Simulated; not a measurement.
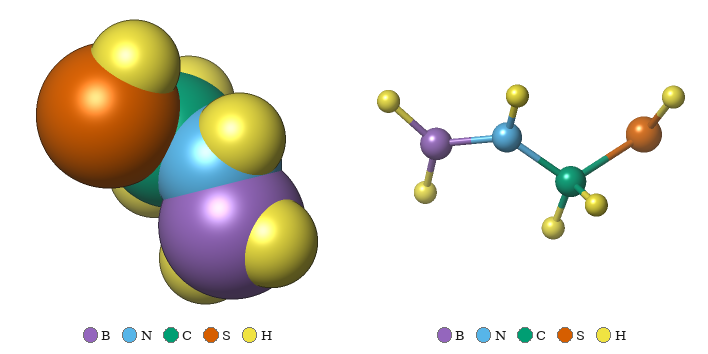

Both panels show the same species.

The computed structure is the end point of a PBE-D4/def2-SVP optimisation. No frequency run is at hand to confirm it as a minimum.

Identify the structure.

The molecule is CH₆BNS. As SMILES it reads `BNCS`. It has no ring. Among its groups: thiol, B–H bond. This geometry has C1 symmetry. Coordination: 1 B trigonal planar; 1 N trigonal planar; 1 C tetrahedral; 1 S bent.

Cost: the calculation behind this (10 atoms in its input) took 41 s (wall time) on 2 threads of Intel Xeon Platinum 8375C. The host was shared, so the time is rough. The program was a development build.
